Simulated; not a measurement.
```sh
dft run in.yaml --threads 2 --pin off --events-out ev --progress --plain --max-ram 4352MiB
```

```yaml
crystal:
  periodic: [false, false, false]
  atoms:
    - {symbol: F, position_ang: [-1.875897, -1.190617, 0.041304]}
    - {symbol: Si, position_ang: [-0.750550, -0.180107, -0.465360]}
    - {symbol: C, position_ang: [0.321906, 0.689492, 0.658632]}
    - {symbol: C, position_ang: [0.951877, -0.324828, 0.035167]}
    - {symbol: H, position_ang: [-1.224824, 0.324020, -1.764512]}
    - {symbol: H, position_ang: [0.622529, 1.413713, 1.406703]}
    - {symbol: H, position_ang: [1.954949, -0.731682, 0.088067]}
basis:
  gaussian: {orbitals: def2-TZVPP}
hamiltonian: {xc: r2scan, dispersion: d4}
```

Work out the structure from the coordinates.

It has 7 atoms: 2 carbon, 3 hydrogen, 1 fluorine and 1 silicon (C₂H₃FSi). As SMILES it reads `F[SiH]1C=C1`. Independent rings (smallest set): 1 of 3 members. Among its groups: alkene, Si–H bond. This geometry has Cs symmetry.

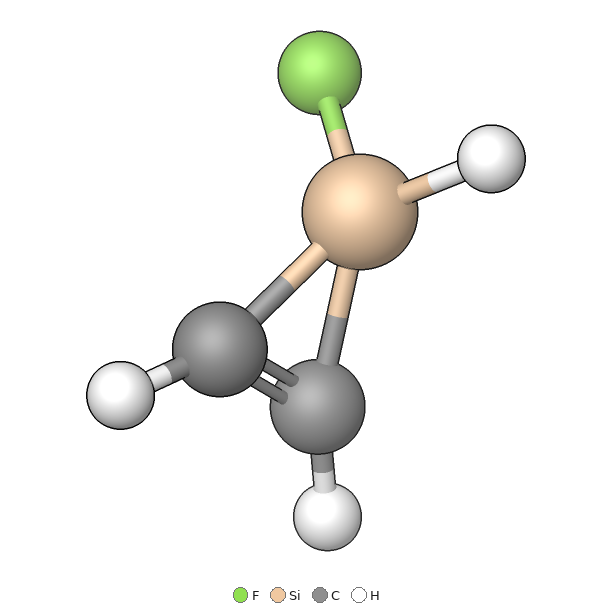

The r2SCAN-D4/def2-TZVPP run behind this (7 atoms in its input) took 2.9 s (wall time) on 2 threads of Arm Neoverse V2. The host was shared, so the time is rough. The program was a development build.
